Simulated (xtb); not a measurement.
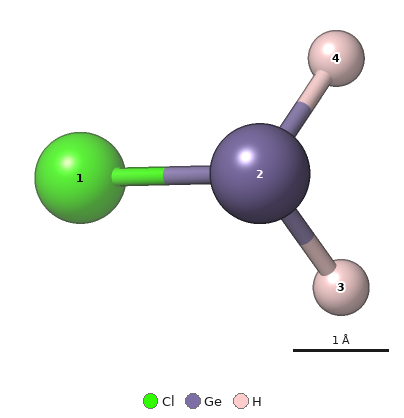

Fig. 1: The starting structure (ball-and-stick view, seen at a tilt; atoms are numbered from 1 in the order of the input). Sticks mark near contacts. Bond lengths as drawn: Cl–Ge 2.32 Å and Ge–H 1.76 Å.

# Run report: GeH2Cl (charge −1), geometry relaxation (part 1 of 5)

GeH2Cl, charge −1, multiplicity 3, SMILES [Cl][GeH2-], computed with GFN2-xTB (xtb 6.7.1).

The geometry comes from this level: GFN2-xTB.

The program's output
```
* xtb version 6.7.1
   ID    Z sym.   atoms
    1   17 Cl     1
    2   32 Ge     2
    3    1 H      3, 4

           -------------------------------------------------
          |                Calculation Setup                |
           -------------------------------------------------

          program call               : xtb --cma --chrg -1 --uhf 2 --gfn 2 --ohess normal --parallel 1 -- in.coord
          coordinate file            : in.coord
          omp threads                :                     1

molecular fragmentation (1/2 indicates fragments):
1112
# atoms in fragment 1/2:     3     1
 fragment masses (1/2) :      109.09        1.01
CMA distance (Bohr)    :   3.689
constraining FC (au)   :  0.0500

           -------------------------------------------------
          |                 G F N 2 - x T B                 |
           -------------------------------------------------

      * Hamiltonian:
        H0-scaling (s, p, d)           1.850000    2.230000    2.230000
        zeta-weighting                 0.500000
      * Dispersion:
        s8                             2.700000
        a1                             0.520000
        a2                             5.000000
        s9                             5.000000
      * Repulsion:
        kExp                           1.500000    1.000000
        rExp                           1.000000
      * Coulomb:
        alpha                          2.000000
        third order                    shell-resolved
        anisotropic                    true
        a3                             3.000000
        a5                             4.000000
        cn-shift                       1.200000
        cn-exp                         4.000000
        max-rad                        5.000000

          ...................................................
          :                      SETUP                      :
          :.................................................:
          :  # basis functions                  22          :
          :  # atomic orbitals                  20          :
          :  # shells                            8          :
          :  # electrons                        14          :
          :  max. iterations                   250          :
          :  Hamiltonian                  GFN2-xTB          :
          :  restarted?                      false          :
          :  GBSA solvation                  false          :
          :  PC potential                    false          :
          :  electronic temp.          300.0000000     K    :
          :  accuracy                    1.0000000          :
          :  -> integral cutoff          0.2500000E+02      :
          :  -> integral neglect         0.1000000E-07      :
          :  -> SCF convergence          0.1000000E-05 Eh   :
          :  -> wf. convergence          0.1000000E-03 e    :
          :  Broyden damping             0.4000000          :
          :  net charge                         -1          :
          :  unpaired electrons                  2          :
          ...................................................

 iter      E             dE          RMSdq      gap      omega  full diag
   1     -7.5004460 -0.750045E+01  0.108E+01    0.21       0.0  T
   2     -7.5210587 -0.206126E-01  0.544E+00    0.03       1.0  T
   3     -7.5539963 -0.329376E-01  0.597E+00    0.15       1.0  T
   4     -7.5555663 -0.157006E-02  0.259E+00    0.11       1.0  T
   5     -7.5647854 -0.921907E-02  0.721E-01    0.07       1.0  T
   6     -7.5646352  0.150185E-03  0.119E+00    0.06       1.0  T
   7     -7.5650423 -0.407025E-03  0.840E-01    0.07       1.0  T
   8     -7.5650394  0.281886E-05  0.794E-01    0.07       1.0  T
   9     -7.5650944 -0.549237E-04  0.102E+00    0.10       1.0  T
  10     -7.5651495 -0.551315E-04  0.376E-01    0.09       1.0  T
  11     -7.5651542 -0.468465E-05  0.174E-02    0.09       2.9  T
  12     -7.5651537  0.506585E-06  0.565E-02    0.09       1.0  T
  13     -7.5651543 -0.599318E-06  0.117E-02    0.09       4.3  T
  14     -7.5651543 -0.118289E-07  0.113E-02    0.09       4.4  T
  15     -7.5651543 -0.117134E-07  0.119E-03    0.09      42.0  T
  16     -7.5651543 -0.115790E-08  0.345E-04    0.09     145.1  T
  17     -7.5651543 -0.417559E-10  0.947E-05    0.09     527.8  T

   *** convergence criteria satisfied after 17 iterations ***

         #    Occupation            Energy/Eh            Energy/eV
      -------------------------------------------------------------
         1        2.0000           -0.8343131             -22.7028
         2        2.0000           -0.3370714              -9.1722
         3        2.0000           -0.2214302              -6.0254
         4        2.0000           -0.2145323              -5.8377
         5        2.0000           -0.2084314              -5.6717
         6        2.0000           -0.1942764              -5.2865
         7        1.0000           -0.1561118              -4.2480
         8        0.8535            0.0508347               1.3833 (HOMO)
         9        0.1465            0.0541836               1.4744 (LUMO)
        10                          0.1830620               4.9814
        11                          0.2520120               6.8576
        12                          0.2655735               7.2266
        13                          0.2662464               7.2449
       ...                                ...                  ...
        20                          1.0129964              27.5650
      -------------------------------------------------------------
                  HL-Gap            0.0033489 Eh            0.0911 eV
             Fermi-level           -0.0613425 Eh           -1.6692 eV

 transition dipole moment (au) for excitation:           7           8
     X       Y       Z
  -1.0063  -0.3166  -0.1192  total (au/Debye):    1.062   2.699
 dE (eV)             :    5.631
 oscillator strength :  0.21991E+00

 SCC (total)                   0 d,  0 h,  0 min,  0.003 sec
 SCC setup                      ...        0 min,  0.000 sec (  1.639%)
 Dispersion                     ...        0 min,  0.000 sec (  0.934%)
 classical contributions        ...        0 min,  0.000 sec (  0.265%)
 integral evaluation            ...        0 min,  0.000 sec ( 11.638%)
 iterations                     ...        0 min,  0.002 sec ( 55.363%)
 molecular gradient             ...        0 min,  0.000 sec ( 15.235%)
 printout                       ...        0 min,  0.000 sec ( 14.666%)

         :::::::::::::::::::::::::::::::::::::::::::::::::::::
         ::                     SUMMARY                     ::
         :::::::::::::::::::::::::::::::::::::::::::::::::::::
         :: total energy              -7.563315447684 Eh    ::
         :: gradient norm              0.087747383951 Eh/a0 ::
         :: HOMO-LUMO gap              0.091128682306 eV    ::
         ::.................................................::
         :: SCC energy                -7.565154195732 Eh    ::
         :: -> isotropic ES            0.126506324132 Eh    ::
         :: -> anisotropic ES         -0.005496100141 Eh    ::
         :: -> anisotropic XC         -0.005749851655 Eh    ::
         :: -> dispersion             -0.003208092689 Eh    ::
         :: repulsion energy           0.001838748048 Eh    ::
         :: add. restraining           0.000000000000 Eh    ::
         :: total charge              -1.000000000000 e     ::
         :::::::::::::::::::::::::::::::::::::::::::::::::::::

      -----------------------------------------------------------
     |                   =====================                   |
     |                        A N C O P T                        |
     |                   =====================                   |
     |               Approximate Normal Coordinate               |
     |                Rational Function Optimizer                |
      -----------------------------------------------------------
      -----------------------------------------------------------
     |                   =====================                   |
     |                        A N C O P T                        |
     |                   =====================                   |
     |               Approximate Normal Coordinate               |
     |                Rational Function Optimizer                |
      -----------------------------------------------------------

          ...................................................
          :                      SETUP                      :
          :.................................................:
          :   optimization level            normal          :
          :   max. optcycles                   200          :
          :   ANC micro-cycles                  20          :
          :   degrees of freedom                 6          :
          :.................................................:
          :   RF solver                   davidson          :
          :   write xtbopt.log                true          :
          :   linear?                        false          :
          :   energy convergence         0.5000000E-05 Eh   :
          :   grad. convergence          0.1000000E-02 Eh/α :
          :   maxmium RF displ.          1.0000000          :
          :   Hlow (freq-cutoff)         0.1000000E-01      :
          :   Hmax (freq-cutoff)         5.0000000          :
          :   S6 in model hess.         20.0000000          :
          ...................................................

generating ANC from exact Hessian ...
Using Lindh-Hessian (1995)
 Shifting diagonal of input Hessian by    8.9648832993267057E-003
 Lowest  eigenvalues of input Hessian
    0.000000    0.000000    0.000000    0.000000    0.000000    0.000000
    0.010000    0.010452    0.011113    0.104142    0.135767    0.144369
 Highest eigenvalues
    0.010000    0.010452    0.011113    0.104142    0.135767    0.144369

........................................................................
.............................. CYCLE    1 ..............................
........................................................................

 iter      E             dE          RMSdq      gap      omega  full diag
   1     -7.5651543 -0.756515E+01  0.179E-04    0.09       0.0  T
   2     -7.5651543 -0.753175E-12  0.144E-04    0.09     346.9  T
   3     -7.5651543  0.110632E-10  0.162E-04    0.09     308.8  T
     SCC iter.                  ...        0 min,  0.000 sec
     gradient                   ...        0 min,  0.000 sec
 * total energy  :    -7.5633154 Eh     change        0.9921841E-11 Eh
   gradient norm :     0.0877437 Eh/α   predicted     0.0000000E+00 (-100.00%)
   displ. norm   :     0.6068828 α      lambda       -0.5161970E-01
   maximum displ.:     0.5500650 α      in ANC's #4, #2, #3, ...

........................................................................
.............................. CYCLE    2 ..............................
........................................................................

 iter      E             dE          RMSdq      gap      omega  full diag
   1     -7.5950116 -0.759501E+01  0.407E+00    1.42       0.0  T
   2     -7.5978068 -0.279513E-02  0.294E+00    1.34       1.0  T
   3     -7.5976037  0.203068E-03  0.122E+00    1.35       1.0  T
   4     -7.5971308  0.472888E-03  0.102E+00    1.32       1.0  T
   5     -7.5987445 -0.161374E-02  0.260E-01    1.34       1.0  T
   6     -7.5987572 -0.126070E-04  0.210E-01    1.33       1.0  T
   7     -7.5988165 -0.593347E-04  0.734E-02    1.33       1.0  T
   8     -7.5988175 -0.990259E-06  0.828E-02    1.32       1.0  T
   9     -7.5988225 -0.502067E-05  0.438E-02    1.32       1.1  T
  10     -7.5988241 -0.162258E-05  0.196E-02    1.32       2.6  T
  11     -7.5988245 -0.347549E-06  0.361E-03    1.32      13.8  T
  12     -7.5988245 -0.559297E-08  0.311E-03    1.32      16.1  T
  13     -7.5988245 -0.785693E-08  0.105E-03    1.32      47.4  T
  14     -7.5988245 -0.108855E-08  0.271E-04    1.32     184.7  T
  15     -7.5988245 -0.634763E-10  0.486E-05    1.32    1028.8  T
     SCC iter.                  ...        0 min,  0.001 sec
     gradient                   ...        0 min,  0.000 sec
 * total energy  :    -7.5977278 Eh     change       -0.3441239E-01 Eh
   gradient norm :     0.0319732 Eh/α   predicted    -0.3531579E-01 (   2.63%)
   displ. norm   :     0.6338738 α      lambda       -0.1574191E-01
   maximum displ.:     0.5532366 α      in ANC's #3, #4, #6, ...

........................................................................
.............................. CYCLE    3 ..............................
........................................................................

 iter      E             dE          RMSdq      gap      omega  full diag
   1     -7.6068703 -0.760687E+01  0.434E+00    2.42       0.0  T
   2     -7.6078472 -0.976985E-03  0.240E+00    2.37       1.0  T
   3     -7.6063359  0.151137E-02  0.162E+00    2.42       1.0  T
   4     -7.6091211 -0.278518E-02  0.243E-01    2.39       1.0  T
   5     -7.6092076 -0.865142E-04  0.117E-01    2.39       1.0  T
   6     -7.6092062  0.132359E-05  0.118E-01    2.38       1.0  T
   7     -7.6092212 -0.149099E-04  0.559E-02    2.38       1.0  T
   8     -7.6092237 -0.257590E-05  0.126E-02    2.38       4.0  T
   9     -7.6092238 -0.108707E-06  0.589E-03    2.38       8.5  T
  10     -7.6092239 -0.289452E-07  0.194E-03    2.38      25.7  T
  11     -7.6092239 -0.289584E-08  0.926E-04    2.38      54.0  T
  12     -7.6092239 -0.784192E-09  0.177E-04    2.38     281.8  T
     SCC iter.                  ...        0 min,  0.001 sec
     gradient                   ...        0 min,  0.000 sec
 * total energy  :    -7.6074004 Eh     change       -0.9672546E-02 Eh
   gradient norm :     0.0136660 Eh/α   predicted    -0.1103347E-01 (  14.07%)
   displ. norm   :     0.5712057 α      lambda       -0.6326050E-02
   maximum displ.:     0.4719796 α      in ANC's #2, #4, #6, ...

........................................................................
.............................. CYCLE    4 ..............................
........................................................................

 iter      E             dE          RMSdq      gap      omega  full diag
   1     -7.6152987 -0.761530E+01  0.257E+00    3.02       0.0  T
   2     -7.6141124  0.118627E-02  0.180E+00    3.00       1.0  T
   3     -7.6142824 -0.169936E-03  0.145E+00    3.05       1.0  T
   4     -7.6164654 -0.218301E-02  0.203E-01    3.04       1.0  T
   5     -7.6165144 -0.489797E-04  0.996E-02    3.04       1.0  T
   6     -7.6165044  0.996439E-05  0.113E-01    3.03       1.0  T
   7     -7.6165230 -0.185732E-04  0.405E-02    3.04       1.2  T
   8     -7.6165236 -0.616971E-06  0.277E-02    3.04       1.8  T
   9     -7.6165244 -0.798792E-06  0.121E-02    3.03       4.1  T
  10     -7.6165246 -0.201109E-06  0.242E-03    3.03      20.6  T
  11     -7.6165246 -0.732584E-08  0.697E-04    3.03      71.8  T
  12     -7.6165246 -0.867777E-10  0.625E-04    3.03      80.0  T
     SCC iter.                  ...        0 min,  0.001 sec
     gradient                   ...        0 min,  0.000 sec
 * total energy  :    -7.6122549 Eh     change       -0.4854489E-02 Eh
   gradient norm :     0.0068263 Eh/α   predicted    -0.4195043E-02 ( -13.58%)
   displ. norm   :     0.6285010 α      lambda       -0.3860919E-02
   maximum displ.:     0.5866700 α      in ANC's #2, #4, #3, ...
```

The xtb run behind this (4 atoms in its input) took 0.08 s (wall time) on one thread of Intel Xeon 6975P-C (Granite Rapids). Command: `xtb --cma --chrg -1 --uhf 2 --gfn 2 --ohess normal --parallel 1 -- in.coord | tee xtb.out`. The host was shared with other jobs.
